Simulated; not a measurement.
## Pt: geometry relaxation (part 1 of 2)

The run: geometry relaxation of Pt (P6₃/mmc, 2 atoms in the cell). Method and program: DFT, PBEsol, plane waves, PAW, Ueff = 6 eV on Pt d, no spin polarisation.

Figures and captions count atoms from 1; the log counts them from 0 in places.

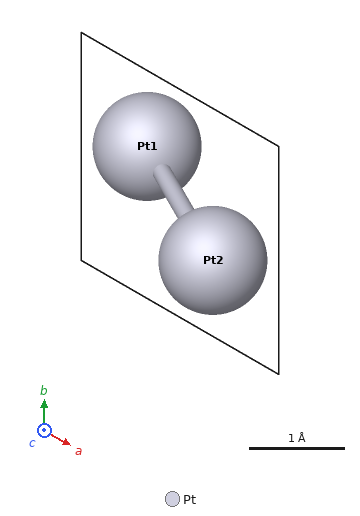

Fig. 1: The starting structure (ball-and-stick view of the cell of the calculation, along the c axis; atoms are numbered from 1 in the order of the input). An atom can appear more than once, as a periodic image. Near neighbours in the periodic cell (some may lie outside the picture): Pt has 12 Pt at 2.40 to 2.49 Å.

### Input file
```yaml
crystal:
  lattice:
    - [2.3995318155, 0.0, 0.0]
    - [-1.1997659078, 2.0780555094, 0.0]
    - [0.0, 0.0, 4.1283060728]
  atoms:
    - { symbol: Pt, position: [0.3333333333, 0.6666666667, 0.25] }
    - { symbol: Pt, position: [0.6666666667, 0.3333333333, 0.75] }
kpoints:
  mp_grid: { grid: [17, 17, 10] }
scf:
  occupations: { method: fermi_dirac, width: 0.05 }
  n_extra_bands: 32
hamiltonian:
  xc: pbesol
  pseudopotentials: { kind: paw }
  hubbard: { sites: [{ species: Pt, l: d, u_eff: 6.0 }], double_counting: amf }
output:
  forces: true
  stress: true
  write_density: true
  write_potential: true
  elf: true
  volumetric_format: npy
relax:
  f_tol: 0.005
  max_steps: 30
  cell: { stress_tol: 0.23, fix: [volume] }
```

Run on 1 thread of Arm Neoverse V1, 112 GiB of memory available, shared host.

Launched with:
```bash
dft run input.yaml --threads 1 --pin off --max-ram 2048MiB --backend cpu --events-out ev --progress --plain --runs-dir out
```

### What the program printed
```
Pt: projections on atomic orbitals take those of the free atom [Kr 4d10 4f14] 5s2 5p6 5d9 6s1, of charge +0.00 (hamiltonian.pseudopotentials.projection_atoms); the dataset's partial waves leave at most 9.1e-5 of an orbital's norm unspanned inside its sphere
scf.n_extra_bands = 32 over 18 filled bands (N_el = 36.0): the run solves 50 bands
Engine: dft, aarch64-unknown-linux-gnu
Pseudopotentials: kind: paw
Pseudopotential: Pt, paw, valence charge 18, recommended cutoff 420 eV (normal), Pt.paw
Functional definition: PBEsol
  exchange = pbesol_x
  correlation = pbesol_c
Crystal: 2 atoms, lattice volume = 20.585 Å³
Basis set: ecut = 420 eV, 379 PW (Γ), exchange–correlation on 36×36×60 points (8 copies of the dense FFT grid, shifted against one another)
Bands: 50, of which v1, the nominal top of the filled ones, is band 18 counted from 1 (17 counted from 0)
Symmetry: 24 space group operations
Space group: P63/mmc (ITA 194), of the structure as read, at distance tolerance 2.7e-5 Å
k-points: 198 of 2890
Non-local potential: Pt, projectors of the file, l = 0: 3, l = 1: 2, l = 2: 2, l = 3: 1
PAW form: soft (Blöchl's): semilocal exchange-correlation on the pseudo side does not see the compensation charge
PAW frozen core: Pt, regenerated for the run's functional, and the local potential with it (the file was generated under x = pbe(κ = 0.804, μ = 0.2195149727645171), c = pbe(β = 0.06672455060314922))
PAW one-centre angular grid: Pt, 590 points (default); XC on 64 Gauss nodes
Initial density: superposition of atomic densities (chi_scale 0.1, normalization cell)
Initial wavefunctions: pseudopotential atomic-orbital guess
Functional: x = pbesol(κ = 0.804, μ = 0.12345679012345678), c = pbesol(β = 0.046)
iter 1 solved again at ethr=2.73e-3 eV; its pass at ethr=3.10e-3 eV (dr2=9.82e-1 eV) is discarded
SCF iter   1: F=—  HF=-24761.823916 eV  |F-HF|=—  |Δ(HF+E_count)|=         —  Δρ=8.98e-2  dr2=9.88e-1  ethr=2.73e-3  ⟨swp⟩=3.0  Hψ=57300  notcnv=0
preconditioner: auto → none  [metal: Δε(μ)=0.018 eV  Ē_g=41.633 eV  σ=0.050 eV  W_gap=0.09  n_scr=2 (ndim 8)  ℏωp=36.6 eV  f_vac=0.000  D(μ)=2.12/eV (n_scr^D=34)  sad-step TF]
SCF iter   2: F=—  HF=-24761.598167 eV  |F-HF|=—  |Δ(HF+E_count)|=   2.26e-1  Δρ=4.99e-2  dr2=2.67e-1  ethr=2.73e-3  ⟨swp⟩=2.0  Hψ=16185  notcnv=0  defer=24
SCF iter   3: F=—  HF=-24761.552071 eV  |F-HF|=—  |Δ(HF+E_count)|=   4.61e-2  Δρ=3.62e-3  dr2=1.18e-3  ethr=7.41e-4  ⟨swp⟩=2.0  Hψ=13770  notcnv=0  defer=3509
SCF iter   4: F=—  HF=-24761.552959 eV  |F-HF|=—  |Δ(HF+E_count)|=   8.88e-4  Δρ=6.59e-4  dr2=5.99e-5  ethr=3.27e-6  ⟨swp⟩=2.1  Hψ=9639  notcnv=0  defer=3529
SCF iter   5: F=—  HF=-24761.552969 eV  |F-HF|=—  |Δ(HF+E_count)|=   9.85e-6  Δρ=7.54e-5  dr2=5.47e-7  ethr=1.66e-7  ⟨swp⟩=2.2  Hψ=8243  notcnv=0  defer=3529
SCF iter   6: F=-24761.552969 eV  HF=-24761.552969 eV  |F-HF|=4.11e-8  |Δ(HF+E_count)|=   5.07e-7  Δρ=1.83e-5  dr2=1.37e-8  ethr=2.78e-10  ⟨swp⟩=7.7  Hψ=30968  notcnv=0
SCF 1 converged in 6 iterations: F = -24761.552969 eV  dr2 = 1.37e-8
  greatest PAW one-centre occupation: 1.000 electrons in one spin orbital (limit 2), on the Pt atom at site 1 (counted from 0), in its partial waves of l = 0
relax step   1: F+E_penalty+E_count = -24761.55296907 eV  Δ(F+E_penalty+E_count) = +0.000e0 eV  max|allowed force component| = 8.327e-17 eV/Å  Δτ_max = 0.0000 Å  P = +296.063 GPa  Ω = 20.585 Å³  fix = [volume]  reactions: volume +296.063 GPa  (6 SCF iters, dr2 threshold 1.00e-7 eV, accepted)
Initial density: handed on by an earlier stage of this run
Initial wavefunctions: those handed on with the density
iter 1 solved again at ethr=9.07e-7 eV; its pass at ethr=3.10e-3 eV (dr2=3.27e-4 eV) is discarded
SCF iter   1: F=—  HF=-24761.559173 eV  |F-HF|=—  |Δ(HF+E_count)|=         —  Δρ=2.71e-3  dr2=3.09e-4  ethr=9.07e-7  ⟨swp⟩=3.3  Hψ=50228  notcnv=0
preconditioner: auto → none  [metal: Δε(μ)=0.016 eV  Ē_g=41.863 eV  σ=0.050 eV  W_gap=0.08  n_scr=2 (ndim 8)  ℏωp=36.6 eV  f_vac=0.000  D(μ)=1.66/eV (n_scr^D=22)]
SCF iter   2: F=—  HF=-24761.559730 eV  |F-HF|=—  |Δ(HF+E_count)|=   5.57e-4  Δρ=1.50e-3  dr2=9.17e-5  ethr=8.59e-7  ⟨swp⟩=1.0  Hψ=9900  notcnv=0
SCF iter   3: F=—  HF=-24761.560039 eV  |F-HF|=—  |Δ(HF+E_count)|=   3.09e-4  Δρ=1.27e-4  dr2=6.52e-7  ethr=2.55e-7  ⟨swp⟩=2.0  Hψ=13143  notcnv=0
SCF iter   4: F=-24761.560040 eV  HF=-24761.560040 eV  |F-HF|=4.39e-8  |Δ(HF+E_count)|=   6.59e-7  Δρ=2.63e-5  dr2=7.25e-8  ethr=5.56e-10  ⟨swp⟩=7.0  Hψ=30216  notcnv=0
SCF 2 converged in 4 iterations: F = -24761.560040 eV  dr2 = 7.25e-8
relax step   2: F+E_penalty+E_count = -24761.56003989 eV  Δ(F+E_penalty+E_count) = -7.071e-3 eV  max|allowed force component| = 7.401e-17 eV/Å  Δτ_max = 0.0000 Å  P = +295.010 GPa  Ω = 20.585 Å³  energy of the carried Pulay correction = -3.434e-5 eV  fix = [volume]  reactions: volume +295.010 GPa  (4 SCF iters, dr2 threshold 2.00e-7 eV, accepted)
iter 1 solved again at ethr=2.70e-7 eV; its pass at ethr=3.10e-3 eV (dr2=9.74e-5 eV) is discarded
SCF iter   1: F=—  HF=-24761.562552 eV  |F-HF|=—  |Δ(HF+E_count)|=         —  Δρ=1.07e-3  dr2=4.81e-5  ethr=2.70e-7  ⟨swp⟩=2.6  Hψ=45783  notcnv=0
preconditioner: auto → none  [metal: Δε(μ)=0.015 eV  Ē_g=41.870 eV  σ=0.050 eV  W_gap=0.08  n_scr=2 (ndim 8)  ℏωp=36.6 eV  f_vac=0.000  D(μ)=1.67/eV (n_scr^D=22)]
SCF iter   2: F=—  HF=-24761.562632 eV  |F-HF|=—  |Δ(HF+E_count)|=   8.00e-5  Δρ=5.86e-4  dr2=1.33e-5  ethr=1.34e-7  ⟨swp⟩=1.0  Hψ=9900  notcnv=0
SCF iter   3: F=—  HF=-24761.562677 eV  |F-HF|=—  |Δ(HF+E_count)|=   4.47e-5  Δρ=6.20e-5  dr2=3.72e-7  ethr=3.69e-8  ⟨swp⟩=2.0  Hψ=13076  notcnv=0
SCF iter   4: F=-24761.562677 eV  HF=-24761.562677 eV  |F-HF|=4.40e-9  |Δ(HF+E_count)|=   1.35e-8  Δρ=2.02e-5  dr2=2.10e-8  ethr=5.56e-10  ⟨swp⟩=6.6  Hψ=28708  notcnv=0
SCF 3 converged in 4 iterations: F = -24761.562677 eV  dr2 = 2.10e-8
relax step   3: F+E_penalty+E_count = -24761.56267662 eV  Δ(F+E_penalty+E_count) = -2.637e-3 eV  max|allowed force component| = 6.476e-17 eV/Å  Δτ_max = 0.0000 Å  P = +295.275 GPa  Ω = 20.585 Å³  energy of the carried Pulay correction = -2.287e-5 eV  fix = [volume]  reactions: volume +295.275 GPa  (4 SCF iters, dr2 threshold 2.00e-7 eV, accepted)
Initial wavefunctions: pseudopotential atomic-orbital guess (no wavefunctions were taken with the density)
iter 1 solved again at ethr=2.04e-8 eV; its pass at ethr=3.10e-3 eV (dr2=7.35e-6 eV) is discarded
SCF iter   1: F=—  HF=-24761.562698 eV  |F-HF|=—  |Δ(HF+E_count)|=         —  Δρ=2.77e-5  dr2=2.81e-8  ethr=2.04e-8  ⟨swp⟩=3.6  Hψ=71198  notcnv=0
preconditioner: auto → none  [metal: Δε(μ)=0.016 eV  Ē_g=41.871 eV  σ=0.050 eV  W_gap=0.08  n_scr=2 (ndim 8)  ℏωp=36.6 eV  f_vac=0.000  D(μ)=1.65/eV (n_scr^D=22)]
SCF iter   2: F=—  HF=-24761.562700 eV  |F-HF|=—  |Δ(HF+E_count)|=   2.14e-6  Δρ=1.27e-5  dr2=3.09e-9  ethr=7.80e-11  ⟨swp⟩=2.3  Hψ=12940  notcnv=0
SCF iter   3: F=—  HF=-24761.562700 eV  |F-HF|=—  |Δ(HF+E_count)|=   1.13e-8  Δρ=3.96e-6  dr2=5.39e-10  ethr=1.18e-12  ⟨swp⟩=7.2  Hψ=36237  notcnv=0
SCF iter   4: F=-24761.562700 eV  HF=-24761.562700 eV  |F-HF|=7.28e-11  |Δ(HF+E_count)|=   1.89e-9  Δρ=8.97e-7  dr2=1.09e-10  ethr=1.18e-12  ⟨swp⟩=5.0  Hψ=24815  notcnv=0
SCF 4 converged in 4 iterations: F = -24761.562700 eV  dr2 = 1.09e-10
relax step   4: F+E_penalty+E_count = -24761.56269989 eV  Δ(F+E_penalty+E_count) = -2.327e-5 eV  max|allowed force component| = 1.388e-16 eV/Å  Δτ_max = 0.0000 Å  P = +295.278 GPa  Ω = 20.585 Å³  fix = [volume]  reactions: volume +295.278 GPa  stress off target by 1.76e-1 GPa on what of the cell is left free  SCF on the basis re-selected at this cell (its energy is not comparable with the rows above)  (4 SCF iters)
```

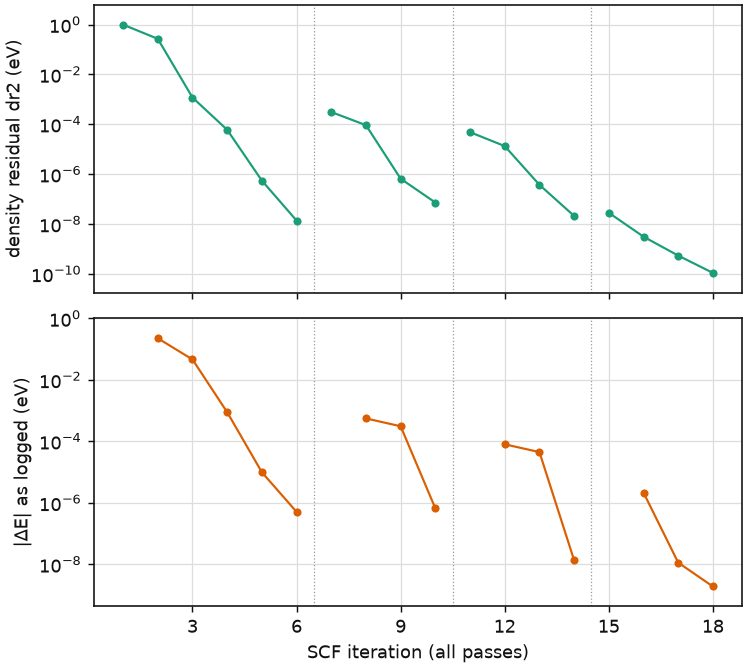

Fig. 2: Convergence of the self-consistent field: density residual dr2 and size of the energy change against the SCF iteration. The dotted lines part the SCF passes of the relaxation: geometry steps, rejected trials and re-solves on a re-selected basis. The passes take 6, 4, 4 and 4 iterations.

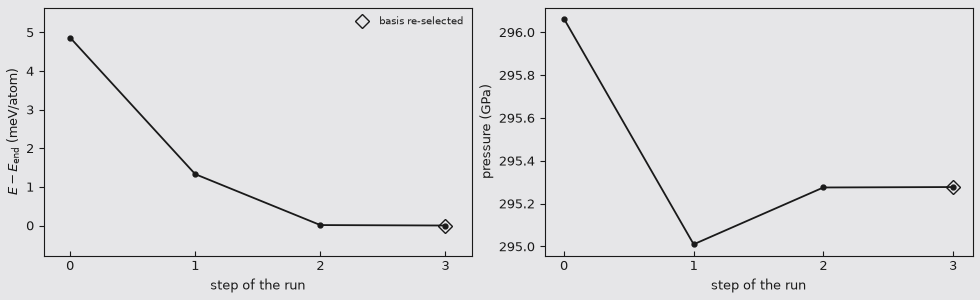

Fig. 3: Progress of the relaxation, step by step (the first geometry is step 0 here and step 1 in the log).

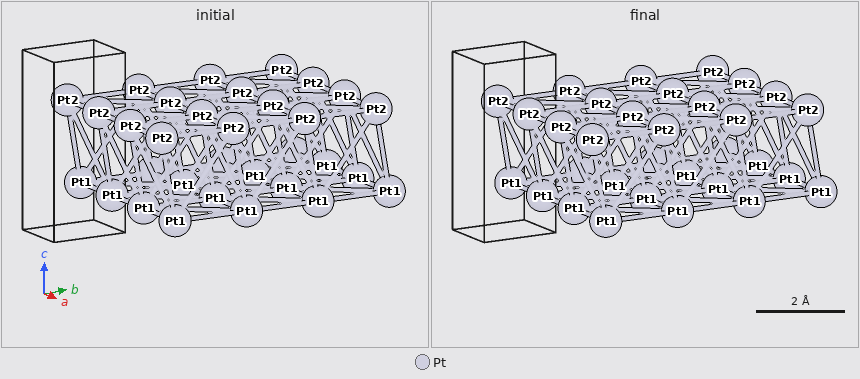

Fig. 4: Before (left) and after (right) the relaxation, at one scale (ball-and-stick view of the cell of the calculation, repeated 4 × 4 × 1, seen slightly off an axis). After 2 geometry steps the energy has fallen by 4.9 meV per atom. All forces vanish by symmetry, so only the cell relaxes. Pressure: 296.06 GPa at the start and 295.28 GPa at the end. The atoms keep their places relative to the cell (all moves are under 0.005 Å). The drawn cell changes at constant volume: a = b 2.400 → 2.410 Å (+0.4 %), c 4.128 → 4.092 Å (−0.9 %). Distances before and after: Pt1–Pt2 2.486 → 2.474 Å, Pt1–Pt1 2.400 → 2.410 Å. The space group stays P6_3/mmc (No. 194). A last SCF at the same geometry on a re-selected plane-wave basis shifts the energy by next to nothing (0.0 meV per atom). (Atoms are counted from 1 in the order of the input.)

Run time: the run behind this (2 atoms in its input) took 54 s on one thread of Arm Neoverse V1. The machine was shared, so the time is rough. The program was a development build.
